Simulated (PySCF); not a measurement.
# Ag(CO)F (CAgFO): electronic structure

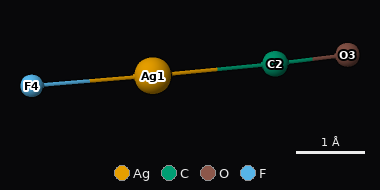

The molecule, with its atoms numbered as below. No frequency check shows the geometry to be a minimum.

Coordinates in Å:

```
Ag1      0.2684    0.0061    0.0000
C2      -1.6415    0.0090    0.0000
O3      -2.7727   -0.0188    0.0000
F4       2.1575   -0.0209    0.0000
```

### 1. Bonding charge

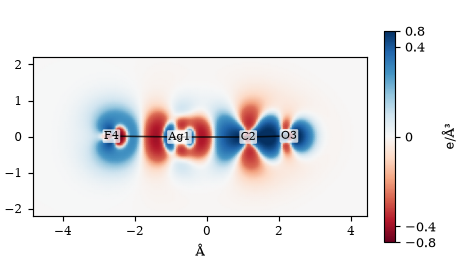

Deformation density (molecule less spherical, spin-averaged free atoms) in the molecular plane; colour scale in e/Å³, logarithmic beyond ±0.1; blue: gain, red: loss.

PySCF calculation, PBE/def2-TZVP, gas phase; geometry: GFN2-xTB. Core potentials replace the inner electrons of Ag; spin–orbit coupling isn't included.

Q: How much density has each bond in this plane gained at its critical point, relative to the free atoms?

A: C2–O3: +0.90 e/Å³ at the bond critical point (bond length 1.13 Å, Mayer order 2.4). Ag1–C2: +0.10 e/Å³ at the bond critical point (bond length 1.91 Å, Mayer order 0.9); up to 0.6 Å beside the axis the gain reaches +0.35 e/Å³. Ag1–F4: −0.04 e/Å³ at the bond critical point (bond length 1.89 Å, Mayer order 0.8); up to 0.6 Å beside the axis the gain reaches +0.14 e/Å³. In all, 1.0 electrons gather in the regions of gain relative to the promolecule. A small or negative value marks a very polar bond, one between electron-rich atoms, whose free-atom densities already overlap strongly, a long bond to a heavier atom, or a closed-shell contact such as a hydrogen bond.

Q: Where do the Hirshfeld charges lie?

A: The highest Hirshfeld charge is on Ag1 (+0.30 e), the lowest on F4 (−0.38 e).

### 2. Bond critical points

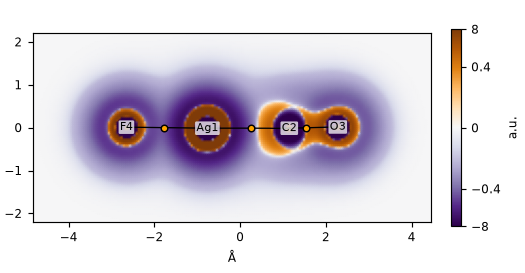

Negative Laplacian of the density (−∇²ρ) in the molecular plane (orange positive, purple negative, colour scale in a.u., logarithmic beyond ±0.04), with bond paths and bond critical points (dots).

Q: At which bond critical points in this plane is charge locally concentrated, and at which depleted?

A: At none is it concentrated. Depleted (∇²ρ > 0): C2–O3 (+0.75 a.u., H = −0.937); Ag1–C2 (+0.45 a.u., H = −0.068); Ag1–F4 (+0.75 a.u., H = −0.030). A positive Laplacian with negative H is typical of metal–ligand bonds. A positive Laplacian with clearly negative H marks a strongly polar covalent bond, whose critical point lies close to the core of the less electronegative atom.

Q: Where along C2–O3 does the critical point lie?

A: 0.38 Å from C2 and 0.75 Å from O3.

### 3. Local ionisation energy

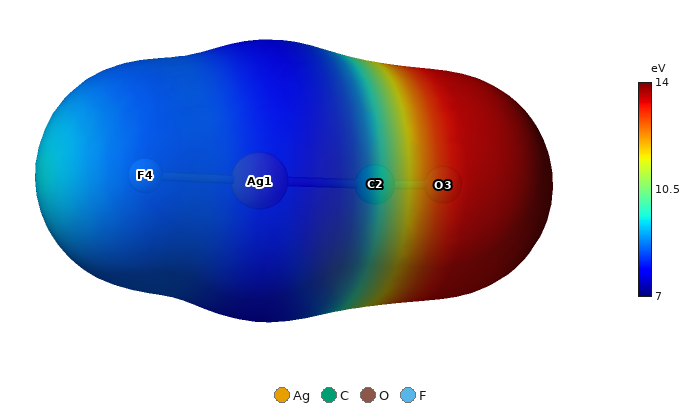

Average local ionisation energy on the surface of electron density 0.001 a.u.

Q: Where are the most loosely bound electrons on this surface?

A: The lowest value is 7.9 eV, 2.2 Å from Ag1, and at like points elsewhere. For comparison, the highest occupied orbital lies at −7.2 eV.

Q: What volume does the surface enclose, and what is the dipole moment?

A: About 83 Å³; the dipole moment is 4.3 D.

### 4. Localised orbitals

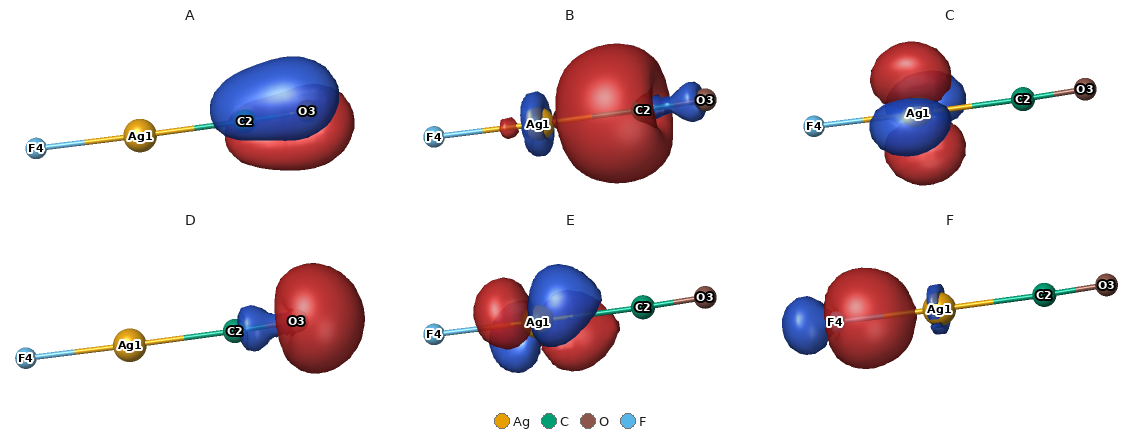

Pipek–Mezey orbitals, occupied; each surface holds about 85 % of the orbital's density. Energies are diagonal elements of the Fock matrix.

Method: r2SCAN/def2-TZVP; geometry: GFN2-xTB; program: PySCF. Core potentials replace the inner electrons of Ag; spin–orbit coupling isn't included.

Q: Identify each orbital.

A: By panel:
- A: π bond O3–C2 (O3 71 %, C2 28 %; −13.3 eV)
- B: pair mostly on C2, directed at Ag1 (a polar σ bond or a donated lone pair) (C2 88 %, Ag1 11 %; −15.5 eV)
- C: d orbital on Ag1 (Ag1 100 %; −9.4 eV)
- D: lone pair on O3 (sp0.8-type) (O3 99 %; −17.6 eV)
- E: lone pair on Ag1, partly donated to C2 (Ag1 88 %, C2 11 %; −11.6 eV)
- F: very polar σ bond F4–Ag1, mostly on F4 (F4 91 %, Ag1 8 %; −14.8 eV)

The PySCF runs shown took 14 s and 24 s on 1 thread of Arm Neoverse V2 (shared host).
